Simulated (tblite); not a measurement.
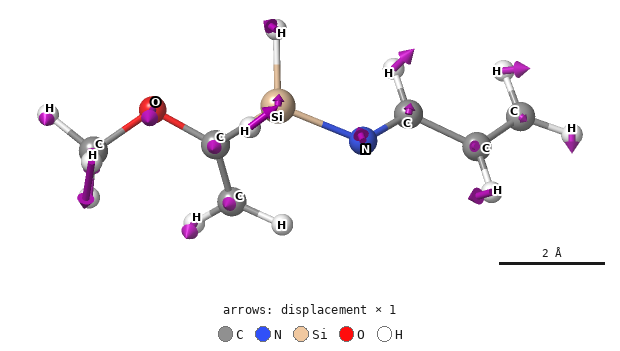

This is a relaxation of C6H11NOSi. The starting structure is drawn; purple arrows show the displacements, at their true length. The two geometries are superimposed by the best rigid fit.

The picture is a ball-and-stick view, seen from a free direction.

Method: GFN2-xTB geometry optimisation, gas phase in tblite. 

### Atoms of which element are displaced furthest, and by how much?

Hydrogen: up to 1.26 Å, against 0.77 Å for oxygen.

### What did the optimiser do to the structure, and how much energy did it gain?

An H atom moves most after the best rigid fit: 1.26 Å. By element the largest moves are H 1.26 Å, O 0.77 Å, N 0.41 Å, C 0.36 Å, Si 0.24 Å. Among the contacts that change: N–Si 1.784 → 1.714 Å, C–N 1.307 → 1.259 Å, C–H 1.132 → 1.089 Å, C–H 1.101 → 1.079 Å. Among the angles between lasting bonds that change: C–N–Si 123.3° → 135.0°, Si–C–O 115.8° → 108.0°, H–C–H 123.8° → 116.5°. Among other motions, groups turn about C–O by about 60°, N–Si by about 35°. Over 98 geometry steps the energy falls by 15.4 kcal/mol.

The GFN2-xTB geometry optimisation behind this (20 atoms in its input) took 0.7 s (wall time) on one thread of Arm Neoverse V2, with a peak memory of 0.18 GiB. The host was shared, so the time is rough.
